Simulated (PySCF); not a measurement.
**C5H8N2Si (SMILES C=N[SiH2]n1cccc1): density, localisation and related maps**

Input file:

```
{"job": {"kind": "nmr", "xc": "PBE0", "basis": "pcSseg-1"}, "charge": 0, "multiplicity": 1}
C      3.129156     0.784643    -0.349373
N      2.067276     0.201767    -0.640774
Si     1.106647    -1.048910     0.046369
N     -0.488225    -0.339495     0.102863
C     -1.097376     0.330905    -0.922906
C     -2.360309     0.677462    -0.552851
C     -2.547831     0.198729     0.766026
C     -1.389426    -0.416182     1.129800
H      3.733731     0.576805     0.538092
H      3.508324     1.561364    -1.009880
H      1.163261    -2.116026    -0.950642
H      1.376208    -1.518779     1.406043
H     -0.568681     0.510137    -1.837462
H     -3.078517     1.209864    -1.145733
H     -3.433306     0.304395     1.362456
H     -1.128531    -0.907734     2.046561
```

Command:

```sh
OMP_NUM_THREADS=1 python probes_run.py task.json out
```

Geometry: GFN2-xTB.

Theory: PySCF, PBE0/pcSseg-1, SCF density, gas phase, non-relativistic.

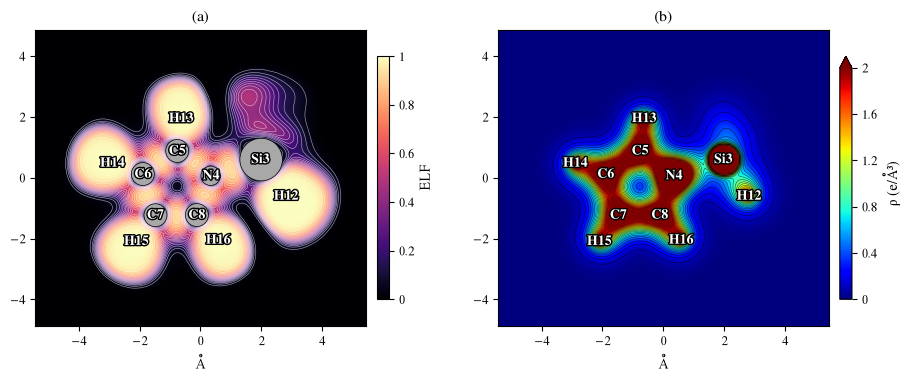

Figure 1. (a) electron localisation function; (b) electron density on the plane of atoms C5, N4 and C8. Grey discs cover the atomic cores in the ELF map.

Q: Interpret the plot.

A: The plane passes through Si, N, C and H nuclei.
C–C (1.36 Å): ρ at the midpoint is about 2.2 e/Å³; the ELF peaks at about 0.95 between the atoms (a covalent bond).
Si–N (1.75 Å): ρ is about 1.1 e/Å³ halfway; the ELF peaks at about 0.95 between the atoms; a polar covalent bond.
C–H (1.07 Å): ρ at the midpoint is about 2.1 e/Å³; the ELF climbs to about 1 towards the hydrogen, as it does in any bond to H (a covalent bond by its length).
C–N (1.37 Å): ρ at the midpoint is about 2.2 e/Å³; the ELF peaks at about 0.90 between the atoms, as expected for localised, covalent bonding.
C–C (1.42 Å): ρ is about 2 e/Å³ halfway; the ELF peaks at about 0.95 between the atoms; localised, covalent bonding.

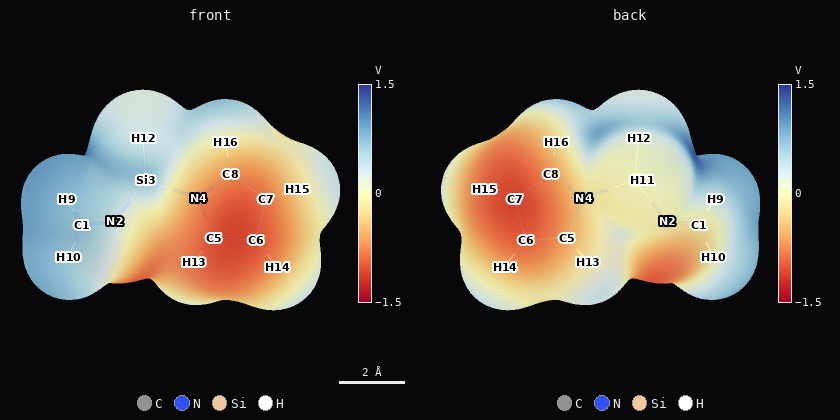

Figure 2. The electrostatic potential painted on the density surface at 0.001 e/bohr³, seen from the front and from behind; the colour scale runs from red (negative) to blue (positive).

Q: Where is the surface potential most negative and most positive?

A: The most negative region (about −1.1 V, or −25 kcal/mol for a unit charge) lies over the π face of C5, C6 and C7, the most positive (about +1.2 V, or +28 kcal/mol for a unit charge) over Si3.

The PBE0/pcSseg-1 NMR shielding run behind this (16 atoms in its input) took 49 s of wall time on one thread of Arm Neoverse V1, with a peak memory of 0.82 GiB. The host was shared with other jobs.
